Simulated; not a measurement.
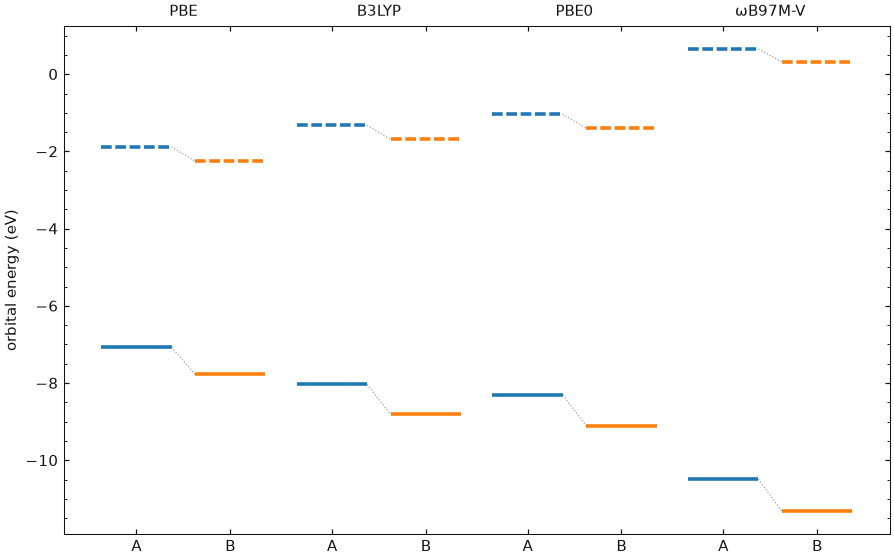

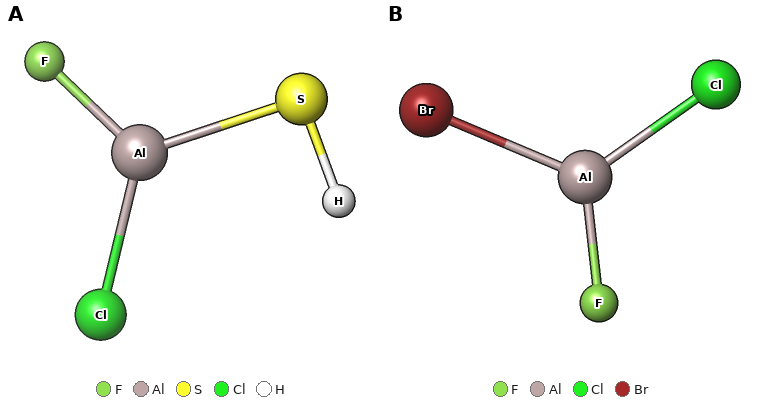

One change: A, AlHSClF (SMILES [F][Al]([SH])[Cl]), becomes B, AlBrClF (SMILES [F][Al]([Cl])[Br]). SH on Al is replaced by Br. HOMO (solid) and LUMO (dashed) computed in def2-TZVPP at PBE0-D4/def2-TZVP geometries, both minima by their frequencies, gas phase. Empty levels above zero depend strongly on the basis.

Q: What does the change do to HOMO and LUMO?

A: PBE: the HOMO falls by 0.70 eV, the LUMO falls by 0.37 eV, and the separation goes from 5.19 to 5.52 eV. B3LYP: the HOMO falls by 0.78 eV, the LUMO falls by 0.37 eV, and the separation goes from 6.71 to 7.12 eV. PBE0: the HOMO falls by 0.80 eV, the LUMO falls by 0.36 eV, and the separation goes from 7.27 to 7.71 eV. ωB97M-V: the HOMO falls by 0.83 eV, the LUMO falls by 0.33 eV, and the separation goes from 11.14 to 11.64 eV.

Q: Do the functionals agree on the effect?

A: They agree on the direction for both levels; the HOMO shift lies between −0.83 and −0.70 eV and the LUMO shift between −0.37 and −0.33 eV, while the separations themselves differ by up to 6.1 eV between functionals.
